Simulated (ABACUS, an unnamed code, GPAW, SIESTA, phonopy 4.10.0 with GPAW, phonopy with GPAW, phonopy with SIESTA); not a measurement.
# Li3Os (Pm-3m): zone-centre modes from displaced atoms

Is this structure of Li3Os (Pm-3m) stable at the zone centre, and do the programs agree?

Calculated with GPAW 26.7.0; DFT LDA, scalar-relativistic, plane waves, GPAW PAW setups (first level).

The structure was built from a prototype and need not be the compound's stable phase.

## 1. Starting point

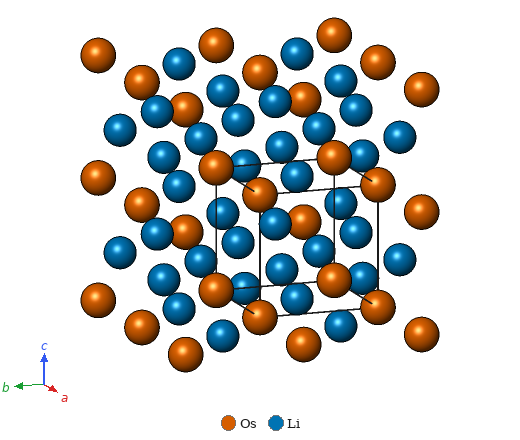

The cell as given, from a free direction (osmium orange, lithium blue). 2×2×2 cells are drawn. Some periodic images of atoms are drawn too.

## 2. A probe with smearing

A cheap run with smearing and empty bands tells whether the crystal has a gap, which sets the smearing width and the k meshes later on.

This step: DFT LDA, scalar-relativistic, plane waves, PAW; PAW set soft_1 (unnamed code).

File input.yaml:

```yaml
crystal:
  lattice:
    - [4.19863901, 0.0, 0.0]
    - [0.0, 4.19863901, 0.0]
    - [0.0, 0.0, 4.19863901]
  atoms:
    - { symbol: Os, position: [0.0, 0.0, 0.0] }
    - { symbol: Li, position: [0.0, 0.5, 0.5] }
    - { symbol: Li, position: [0.5, 0.0, 0.5] }
    - { symbol: Li, position: [0.5, 0.5, 0.0] }
kpoints:
  mp_grid: { grid: [4, 4, 4] }
hamiltonian:
  xc: lda
  pseudopotentials: { kind: paw, paw: { folder: soft_1 }, xc_functional: pbe }
scf:
  occupations: { method: gaussian, width: 0.1 }
output:
  forces: true
  stress: true
  eigenvalues: true
```

Run with:

```console
$ dft run input.yaml --threads 2 --pin off --max-ram 5120MiB --backend cpu --events-out ev --progress --plain --runs-dir out
```

Numbers of over 12 decimals in the logs are rounded to 6 here.

Log:

```text
Engine: dft, x86_64-unknown-linux-gnu
Pseudopotentials: kind: paw
Pseudopotential: Os, paw, valence charge 16, recommended cutoff 420 eV (normal), soft_1/Os.paw
Pseudopotential: Li, paw, valence charge 3, recommended cutoff 420 eV (normal), soft_1/Li.paw
Functional definition: SPW92
  exchange = slater_x
  correlation = pw_c
Crystal: 4 atoms, lattice volume = 74.016 Å³
Basis set: ecut = 420 eV, 1419 PW (Γ)
Bands: 17, of which v1, the nominal top of the filled ones, is band 13 counted from 1 (12 counted from 0)
Symmetry: 48 space group operations
Space group: Pm-3m (ITA 221), of the structure as read, at distance tolerance 4.2e-5 Å
k-points: 10 of 64
Non-local potential: Os, projectors of the file, l = 0: 3, l = 1: 2, l = 2: 2, l = 3: 1
Non-local potential: Li, projectors of the file, l = 0: 3, l = 1: 2, l = 2: 1
PAW form: soft (Blöchl's): semilocal exchange-correlation on the pseudo side does not see the compensation charge
[...]
E_smearing   = -0.018911  (= −TS)
  E_closure    = 0.000000  (closes the sum)
  Σ components = -11720.753883   (vs F -11720.753883, Δ=0.00e0)
--- Forces (eV/Å), atoms counted from 1 ---
  atom   1  Os     0.00000000    -0.00000000     0.00000000
  atom   2  Li     0.00000000     0.00000000     0.00000000
  atom   3  Li     0.00000000    -0.00000000     0.00000000
  atom   4  Li    -0.00000000     0.00000000     0.00000000
  max |Σ_I F_I| component: 7.40e-30 eV/Å
--- Stress (GPa, compression-positive) ---
      -12.237762       0.000000       0.000000
        0.000000     -12.237762      -0.000000
        0.000000       0.000000     -12.237762
  P = ⅓ Tr σ = -12.2378 GPa (-122.378 kbar)
--- Band table (eV; the first three rows and the last of 10) ---
  k-point 0: bands = [... 9 lower, 3.4526, 4.5284, 4.5284, 4.5284, 6.9227, 6.9227, 6.9227, 9.1520]
  k-point 1: bands = [... 9 lower, 3.5131, 4.1362, 4.1362, 4.5523, 5.3997, 7.8457, 7.8457, 10.3793]
  k-point 2: bands = [... 9 lower, 3.3815, 3.8541, 3.8541, 4.5764, 4.7452, 9.2842, 9.2842, 10.1510]
  k-point 9: bands = [... 9 lower, 3.5662, 4.8347, 4.8347, 5.0365, 5.1816, 5.2523, 5.2523, 5.2523]
[key lines of the parts left out:]
SCF converged after 8 iterations
Free energy (F): -11720.753883 eV
Fermi energy:    4.608466 eV
```

Elapsed: 0.76 s, on 2 threads of AMD EPYC 7B13 (Zen 3), shared host; peak memory 0.32 GiB; 1.2 s of CPU time.

Numbers from this step:

```yaml
pressure: -12.24 GPa
volume_per_atom: 18.50 Å³
gap_on_the_k_mesh: 0 eV
```

No gap opens on this mesh, so smearing is kept; the start stands at -12 GPa.

## 3. The level's own cell, ABACUS LDA

A level has its own equilibrium cell, which is sought here; levels that aren't relaxed below take the first one's cell. Plane waves with PseudoDojo NC potentials: the basis doesn't move with the atoms and converges with the cutoff.

This step: DFT LDA, scalar-relativistic, plane waves, PseudoDojo norm-conserving pseudopotentials (ABACUS 3.10.1).

File relax.py:

```python
import os
import numpy as np
from ase.io import read, write
import re
import subprocess
from ase.calculators.calculator import Calculator, all_changes
from ase.data import atomic_masses, atomic_numbers
from ase.units import Bohr, GPa
from ase.constraints import FixSymmetry
from ase.optimize import BFGS
from ase.filters import FrechetCellFilter

INPUT = """INPUT_PARAMETERS
calculation scf
basis_type pw
dft_functional lda
ecutwfc 77.0
pseudo_dir ../pseudo
smearing_method fd
smearing_sigma 0.00735
scf_thr 1e-10
scf_nmax 200
mixing_type broyden
mixing_beta 0.5
symmetry 1
cal_force 1
cal_stress 1
"""
KPT = "K_POINTS\n0\nGamma\n10 10 10 0 0 0\n"


class Abacus(Calculator):
    implemented_properties = ['energy', 'free_energy', 'forces', 'stress']

    def calculate(self, atoms=None, properties=None, system_changes=all_changes):
        super().calculate(atoms, properties, system_changes)
        a, d = self.atoms, self.directory
        elements = list(dict.fromkeys(a.symbols))
        stru = 'ATOMIC_SPECIES\n' + ''.join(f'{e} {atomic_masses[atomic_numbers[e]]:.4f} {e}.upf\n' for e in elements)
        stru += f'\nLATTICE_CONSTANT\n{1 / Bohr:.10f}\n\nLATTICE_VECTORS\n' + ''.join('%.10f %.10f %.10f\n' % tuple(v) for v in a.cell)
        stru += '\nATOMIC_POSITIONS\nDirect\n'
        for e in elements:
            x = a.get_scaled_positions(wrap=False)[a.symbols == e]
            stru += f'\n{e}\n0.0\n{len(x)}\n' + ''.join('%.10f %.10f %.10f 1 1 1\n' % tuple(v) for v in x)
        os.makedirs(d, exist_ok=True)
        for name, text in (('INPUT', INPUT), ('KPT', KPT), ('STRU', stru)):
            open(f'{d}/{name}', 'w').write(text)
        subprocess.run('abacus > abacus.out', shell=True, cwd=d, check=True)
        log = open(f'{d}/OUT.ABACUS/running_scf.log').read()
        if 'convergence has not been achieved' in log:
            raise RuntimeError('SCF not converged')
        rows = lambda head, n, k: np.array([l.split()[-3:] for l in log.split(head)[-1].split('\n') if len(l.split()) == k and re.search(r'\d\.\d', l)][:n], float)
        self.results['energy'] = self.results['free_energy'] = float(re.findall(r'!FINAL_ETOT_IS\s+(\S+)', log)[-1])
        self.results['forces'] = rows('TOTAL-FORCE (eV/Angstrom)', len(a), 4)
        if 'TOTAL-STRESS' in log:
            self.results['stress'] = -rows('TOTAL-STRESS (KBAR)', 3, 3).flat[[0, 4, 8, 5, 2, 1]] * 0.1 * GPa


def calculator(label):
    return Abacus(directory=label)

atoms = read('POSCAR')
atoms.set_constraint(FixSymmetry(atoms, symprec=1e-3))
atoms.calc = calculator('relax')
opt = BFGS(FrechetCellFilter(atoms), trajectory='relax.traj')
if not opt.run(fmax=0.002, steps=80):
    raise RuntimeError('relaxation not converged')
print('cell', atoms.cell.cellpar().round(4), 'volume per atom', round(atoms.get_volume() / len(atoms), 4))
```

File POSCAR:

```
Os Li
 1.0000000000000000
     4.1986390099999999    0.0000000000000000    0.0000000000000000
     0.0000000000000000    4.1986390099999999    0.0000000000000000
     0.0000000000000000    0.0000000000000000    4.1986390099999999
 Os  Li 
   1   3
Direct
  0.0000000000000000  0.0000000000000000  0.0000000000000000
  0.0000000000000000  0.5000000000000000  0.5000000000000000
  0.5000000000000000  0.0000000000000000  0.5000000000000000
  0.5000000000000000  0.5000000000000000  0.0000000000000000
```

Run with:

```console
$ OMP_NUM_THREADS=2 python relax.py
```

Log:

```text
Info: Local MPI proc number: 1,OpenMP thread number: 2,Total thread number: 2,Local thread limit: 128
```

The run was cut off at its time limit.

The time allotted to this level ran out, so this level gives no phonons.

## 4. The level's own cell, GPAW LDA

A level has its own equilibrium cell, which is sought here; levels that aren't relaxed below take the first one's cell. Plane waves don't move with the atoms and converge with the cutoff; the PAW setups add fixed atomic parts.

This step: DFT LDA, scalar-relativistic, plane waves, GPAW PAW setups (GPAW 26.7.0).

File relax.py:

```python
import os
import numpy as np
from ase.io import read, write
from gpaw import GPAW, PW, FermiDirac
from ase.constraints import FixSymmetry
from ase.optimize import BFGS
from ase.filters import FrechetCellFilter

def calculator(label):
    return GPAW(mode=PW(850), xc='LDA', kpts={'size': (10, 10, 10), 'gamma': True}, occupations=FermiDirac(0.1),
                convergence={'forces': 1e-4, 'density': 1e-7}, maxiter=200, txt=label + '.txt')

atoms = read('POSCAR')
atoms.set_constraint(FixSymmetry(atoms, symprec=1e-3))
atoms.calc = calculator('relax')
opt = BFGS(FrechetCellFilter(atoms), trajectory='relax.traj')
if not opt.run(fmax=0.002, steps=80):
    raise RuntimeError('relaxation not converged')
print('cell', atoms.cell.cellpar().round(4), 'volume per atom', round(atoms.get_volume() / len(atoms), 4))
```

POSCAR is that of step 3.

Run with:

```console
$ mpirun -n 2 gpaw python relax.py
```

Log:

```text
[clock times left out]
Step          Energy          fmax
BFGS:    0      -15.108857        1.357511
BFGS:    1      -15.187078        1.331370
BFGS:    2      -15.889221        0.984505
BFGS:    3      -16.334563        0.468070
BFGS:    4      -16.419801        0.187920
BFGS:    5      -16.432596        0.020895
BFGS:    6      -16.432764        0.000798
cell [ 3.6557  3.6557  3.6557 90.     90.     90.    ] volume per atom 12.2135
cell [ 3.6557  3.6557  3.6557 90.     90.     90.    ] volume per atom 12.2135
```

Hardware: 2 MPI ranks.

The steps of the relaxation:

```
step  energy less that of the first step (eV)  volume (Å³)
   1                                   0.0000        74.02
   2                                  -0.0782        72.95
   3                                  -0.7804        62.79
   4                                  -1.2257        54.04
   5                                  -1.3109        47.17
   6                                  -1.3237        49.04
   7                                  -1.3239        48.85
```

```
     cell as run  before  after   change
           a (Å)   4.199  3.656  -12.9 %
           b (Å)   4.199  3.656  -12.9 %
           c (Å)   4.199  3.656  -12.9 %
volume (Å³/atom)   18.50  12.21  -34.0 %
```

Final coordinates:

```
Os Li
1.0
     3.65566    0.00000    0.00000
     0.00000    3.65566    0.00000
     0.00000    0.00000    3.65566
Os Li
1 3
Direct
  0.00000 0.00000 0.00000
  0.00000 0.50000 0.50000
  0.50000 0.00000 0.50000
  0.50000 0.50000 0.00000
```

Worked out from the results:

* volume per atom: 12.21 Å³

The cutoff is raised for this step, since the stress converges more slowly than the forces and a low one would shrink the cell.

## 5. Displaced cells, GPAW LDA (own cell)

At the zone centre all cells move alike, so single atoms of the unit cell are moved, by 0.03 Å along the few directions that symmetry leaves unlike.

File forces.py:

```python
import os
import numpy as np
from ase.io import read, write
from gpaw import GPAW, PW, FermiDirac
from glob import glob
from ase.parallel import parprint, world

def calculator(label):
    return GPAW(mode=PW(650), xc='LDA', kpts={'size': (10, 10, 10), 'gamma': True}, occupations=FermiDirac(0.1),
                convergence={'forces': 1e-4, 'density': 1e-7}, maxiter=200, txt=label + '.txt')

forces = []
for name in sorted(glob('POSCAR-*')):
    atoms = read(name, format='vasp')
    atoms.calc = calculator(name.replace('POSCAR', 'disp'))
    forces.append(atoms.get_forces())
    parprint(name, 'energy', round(atoms.get_potential_energy(), 6), 'eV  largest force', round(float(abs(forces[-1]).max()), 5), 'eV/A', flush=True)
if world.rank == 0:
    np.save('forces.npy', np.array(forces))
```

File POSCAR:

```
Os Li
 1.0000000000000000
     3.6556641000000010    0.0000000000000000    0.0000000000000000
     0.0000000000000000    3.6556641000000010    0.0000000000000000
     0.0000000000000000    0.0000000000000000    3.6556641000000010
 Os  Li 
   1   3
Direct
  0.0000000000000000  0.0000000000000000  0.0000000000000000
  0.0000000000000000  0.5000000000000000  0.5000000000000000
  0.5000000000000000  0.0000000000000000  0.5000000000000000
  0.5000000000000000  0.5000000000000000  0.0000000000000000
```

File displace.py:

```python
import phonopy
from phonopy.interface.calculator import read_crystal_structure, write_supercells_with_displacements

cell, info = read_crystal_structure('POSCAR', interface_mode='vasp')
ph = phonopy.Phonopy(cell, supercell_matrix=[1, 1, 1], primitive_matrix='P')
ph.generate_displacements(distance=0.03)
write_supercells_with_displacements('vasp', ph.supercell, ph.supercells_with_displacements)
ph.save('phonopy_disp.yaml')
print(len(ph.supercells_with_displacements), 'displaced supercells of', len(ph.supercell), 'atoms')
```

Run with:

```console
$ python displace.py
$ mpirun -n 2 gpaw python forces.py
```

Log:

```text
POSCAR-001 energy -16.386034 eV  largest force 0.23365 eV/A
POSCAR-002 energy -16.387636 eV  largest force 0.11027 eV/A
```

Hardware: 2 MPI ranks.

Worked out from the results:

| Property | Result |
| --- | --- |
| net force left over, by displaced cell | 0, 0 eV/Å |

The largest force components lie between 0.11 and 0.23 eV/Å. The forces are taken at 650 eV, well under the cutoff of the relaxation, so they carry a larger basis error.

## 6. Force constants by phonopy, GPAW LDA (own cell)

Forces over shifts give the constants, symmetry fills in the rest, and the drift of the forces is removed so that the acoustic modes vanish at Γ.

File phonons.py:

```python
import numpy as np
import phonopy

ph = phonopy.load('phonopy_disp.yaml', produce_fc=False, is_nac=False)
f = np.load('forces.npy')
ph.forces = f - f.mean(axis=1, keepdims=True)
ph.produce_force_constants()
ph.symmetrize_force_constants()
ph.run_qpoints([[0, 0, 0]])
print('THz', np.round(ph.qpoints.frequencies[0], 3))
ph.set_irreps([0, 0, 0], degeneracy_tolerance=0.05)
ph.show_irreps()
```

Run with:

```console
$ python phonons.py
```

Log:

```text
THz [ 0.     0.     0.     8.584  8.584  8.584 13.28  13.28  13.28  15.647
 15.647 15.647]

-------------------------------
  Irreducible representations
-------------------------------
q-point: [0. 0. 0.]
Point group: m-3m
Point group at q-point: m-3m

Original rotation matrices:

     1         2         3         4         5         6
 --------  --------  --------  --------  --------  --------
  1  0  0  -1  0  0   0 -1  0   0  1  0  -1  0  0   1  0  0
  0  1  0   0 -1  0   1  0  0  -1  0  0   0 -1  0   0  1  0
  0  0  1   0  0 -1   0  0  1   0  0 -1   0  0  1   0  0 -1

     7         8         9        10        11        12
 --------  --------  --------  --------  --------  --------
  0  1  0   0 -1  0   1  0  0  -1  0  0   0 -1  0   0  1  0
 -1  0  0   1  0  0   0 -1  0   0  1  0  -1  0  0   1  0  0
  0  0  1   0  0 -1   0  0 -1   0  0  1   0  0 -1   0  0  1

    13        14        15        16        17        18
 --------  --------  --------  --------  --------  --------
 -1  0  0   1  0  0   0  1  0   0 -1  0   0  0  1   0  0 -1
  0  1  0   0 -1  0   1  0  0  -1  0  0   1  0  0  -1  0  0
  0  0 -1   0  0  1   0  0 -1   0  0  1   0  1  0   0 -1  0

    19        20        21        22        23        24
 --------  --------  --------  --------  --------  --------
  0  0  1   0  0 -1   0  0  1   0  0 -1   0  0  1   0  0 -1
  0 -1  0   0  1  0  -1  0  0   1  0  0   0  1  0   0 -1  0
  1  0  0  -1  0  0   0 -1  0   0  1  0  -1  0  0   1  0  0

    25        26        27        28        29        30
 --------  --------  --------  --------  --------  --------
  0  0 -1   0  0  1   0  0 -1   0  0  1   0  0 -1   0  0  1
  1  0  0  -1  0  0   0 -1  0   0  1  0  -1  0  0   1  0  0
  0 -1  0   0  1  0  -1  0  0   1  0  0   0  1  0   0 -1  0

    31        32        33        34        35        36
 --------  --------  --------  --------  --------  --------
  0  0 -1   0  0  1   0  1  0   0 -1  0   1  0  0  -1  0  0
[...]
37        38        39        40        41        42
 --------  --------  --------  --------  --------  --------
[...]
43        44        45        46        47        48
 --------  --------  --------  --------  --------  --------
[...]
Transformation matrix:

 1.000  0.000  0.000
 0.000  1.000  0.000
 0.000  0.000  1.000

Rotation matrices after transformation matrix:

     E         i        C4        S4       C4^2       sgh
 --------  --------  --------  --------  --------  --------
[...]
C4        S4       C4^2       sgh       C2        sgd
 --------  --------  --------  --------  --------  --------
[...]
C4^2       sgh       C2        sgd       C3        S6
 --------  --------  --------  --------  --------  --------
[...]
C2        sgd       C3        S6        C4        S4
 --------  --------  --------  --------  --------  --------
[...]
C3        S6        C2        sgd       C3        S6
 --------  --------  --------  --------  --------  --------
[...]
C4        S4        C3        S6        C4        S4
 --------  --------  --------  --------  --------  --------
[...]
0  1  0   0 -1  0   0  0  1   0  0 -1   0  0  1   0  0 -1
  1  0  0  -1  0  0   1  0  0  -1  0  0   0 -1  0   0  1  0

    C3        S6        C2        sgd       C3        S6
 --------  --------  --------  --------  --------  --------
  0 -1  0   0  1  0  -1  0  0   1  0  0   0 -1  0   0  1  0
  0  0  1   0  0 -1   0  0  1   0  0 -1   0  0 -1   0  0  1
 -1  0  0   1  0  0   0  1  0   0 -1  0   1  0  0  -1  0  0

    C2        sgd       C3        S6        C4        S4
 --------  --------  --------  --------  --------  --------
 -1  0  0   1  0  0   0  1  0   0 -1  0   1  0  0  -1  0  0
  0  0 -1   0  0  1   0  0 -1   0  0  1   0  0 -1   0  0  1
  0 -1  0   0  1  0  -1  0  0   1  0  0   0  1  0   0 -1  0

Character table:

  1 (  -0.000): T1u
    ( 3,   0.0) ( 3, 180.0) ( 1,   0.0) ( 1, 180.0) ( 1, 180.0) ( 1,   0.0)
    ( 1,   0.0) ( 1, 180.0) ( 1, 180.0) ( 1,   0.0) ( 1, 180.0) ( 1,   0.0)
    ( 1, 180.0) ( 1,   0.0) ( 1, 180.0) ( 1,   0.0) ( 0,   0.0) ( 0,   0.0)
    ( 1, 180.0) ( 1,   0.0) ( 0,   0.0) ( 0,   0.0) ( 1,   0.0) ( 1, 180.0)
    ( 0,   0.0) ( 0,   0.0) ( 1, 180.0) ( 1,   0.0) ( 0,   0.0) ( 0,   0.0)
    ( 1,   0.0) ( 1, 180.0) ( 0,   0.0) ( 0,   0.0) ( 1,   0.0) ( 1, 180.0)
    ( 0,   0.0) ( 0,   0.0) ( 1, 180.0) ( 1,   0.0) ( 0,   0.0) ( 0,   0.0)
    ( 1, 180.0) ( 1,   0.0) ( 0,   0.0) ( 0,   0.0) ( 1,   0.0) ( 1, 180.0)

  4 (   8.584): T1u
    ( 3,   0.0) ( 3, 180.0) ( 1,   0.0) ( 1, 180.0) ( 1, 180.0) ( 1,   0.0)
    ( 1,   0.0) ( 1, 180.0) ( 1, 180.0) ( 1,   0.0) ( 1, 180.0) ( 1,   0.0)
    ( 1, 180.0) ( 1,   0.0) ( 1, 180.0) ( 1,   0.0) ( 0,   0.0) ( 0,   0.0)
    ( 1, 180.0) ( 1,   0.0) ( 0,   0.0) ( 0,   0.0) ( 1,   0.0) ( 1, 180.0)
    ( 0,   0.0) ( 0,   0.0) ( 1, 180.0) ( 1,   0.0) ( 0,   0.0) ( 0,   0.0)
    ( 1,   0.0) ( 1, 180.0) ( 0,   0.0) ( 0,   0.0) ( 1,   0.0) ( 1, 180.0)
    ( 0,   0.0) ( 0,   0.0) ( 1, 180.0) ( 1,   0.0) ( 0,   0.0) ( 0,   0.0)
    ( 1, 180.0) ( 1,   0.0) ( 0,   0.0) ( 0,   0.0) ( 1,   0.0) ( 1, 180.0)

  7 (  13.280): T2u
[...]
10 (  15.647): T1u
    ( 3,   0.0) ( 3, 180.0) ( 1,   0.0) ( 1, 180.0) ( 1, 180.0) ( 1,   0.0)
    ( 1,   0.0) ( 1, 180.0) ( 1, 180.0) ( 1,   0.0) ( 1, 180.0) ( 1,   0.0)
    ( 1, 180.0) ( 1,   0.0) ( 1, 180.0) ( 1,   0.0) ( 0,   0.0) ( 0,   0.0)
    ( 1, 180.0) ( 1,   0.0) ( 0,   0.0) ( 0,   0.0) ( 1,   0.0) ( 1, 180.0)
    ( 0,   0.0) ( 0,   0.0) ( 1, 180.0) ( 1,   0.0) ( 0,   0.0) ( 0,   0.0)
    ( 1,   0.0) ( 1, 180.0) ( 0,   0.0) ( 0,   0.0) ( 1,   0.0) ( 1, 180.0)
    ( 0,   0.0) ( 0,   0.0) ( 1, 180.0) ( 1,   0.0) ( 0,   0.0) ( 0,   0.0)
    ( 1, 180.0) ( 1,   0.0) ( 0,   0.0) ( 0,   0.0) ( 1,   0.0) ( 1, 180.0)
```

Numbers from this step:

| Item | Value |
| --- | --- |
| highest optical zone-centre mode (no LO-TO term) | 521.9 cm⁻¹ |
| lowest optical zone-centre mode | 286.3 cm⁻¹ |

No LO-TO term; unit eigenvectors of the mass-weighted matrix. Modes at Γ, with each element's share of the kinetic energy:

```
mode  frequency (cm⁻¹)  symmetry  Os %  Li %
   1               0.0       T1u    90    10
   2               0.0       T1u    90    10
   3               0.0       T1u    90    10
   4             286.3       T1u     8    92
   5             286.3       T1u     8    92
   6             286.3       T1u     8    92
   7             443.0       T2u     0   100
   8             443.0       T2u     0   100
   9             443.0       T2u     0   100
  10             521.9       T1u     2    98
  11             521.9       T1u     2    98
  12             521.9       T1u     2    98
```

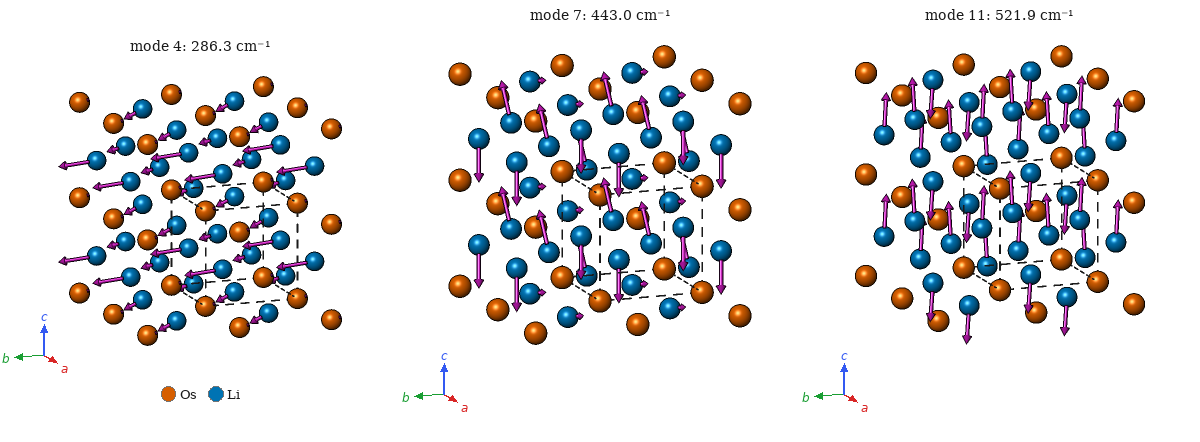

Displacement patterns of modes 4, 7 and 11 at Γ; arrows are exaggerated. 2×2×2 cells are drawn. Some periodic images of atoms are drawn too.

The lowest optical mode at Γ lies at 286 cm⁻¹.

(Part 1 of 2 ends here.)

[Host names and launcher messages were left out of these logs when they were recorded.]

[Logs are printed without paths, hosts, clocks, repeated set-up lines and the standing remarks that a program may print on its own settings, such as how far it seeks lower states.]

[Hosts, paths, dates, database ids (printed as entryN), source tags and the programs' standing remarks are cut or masked in the printed files.]
